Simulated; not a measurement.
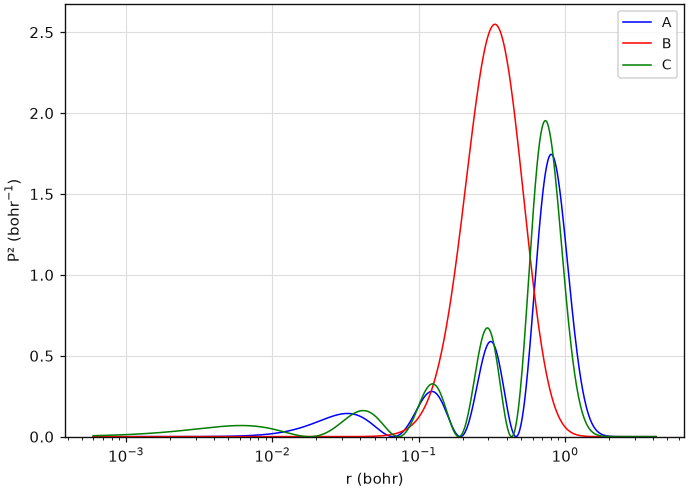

The Po¹⁶⁺ ion in the configuration [Xe] 4f14. The calculation used the in-house radial solver at this level: scalar-relativistic Kohn-Sham, LB94 model potential, spin-unpolarised, spherical densities, finite nucleus.

```
Z 84
configuration [Xe] 4f14 6s0 5d0 6p0 5f0
relativity scalar-relativistic
functional lda,pw
spin unpolarised
nucleus finite rms 5.5628 fm
c 137.035999084
```

Launched within a batch that task.json describes:
```bash
python run_ks.py task.json out
```

The plot shows the radial probability densities P² of 5p, 4f and 5s.

### Which curve belongs to which orbital?

A is 5p; B is 4f; C is 5s. 4f: outer maximum at 0.332 bohr, ⟨r⟩ = 0.420 bohr, 0 nodes, eigenvalue −510.3 eV; 5s: outer maximum at 0.734 bohr, ⟨r⟩ = 0.768 bohr, 4 nodes, eigenvalue −489.7 eV; 5p: outer maximum at 0.805 bohr, ⟨r⟩ = 0.845 bohr, 3 nodes, eigenvalue −416.3 eV.

Cost: the run behind this took 8.7 s of wall time on one thread (processor not recorded).
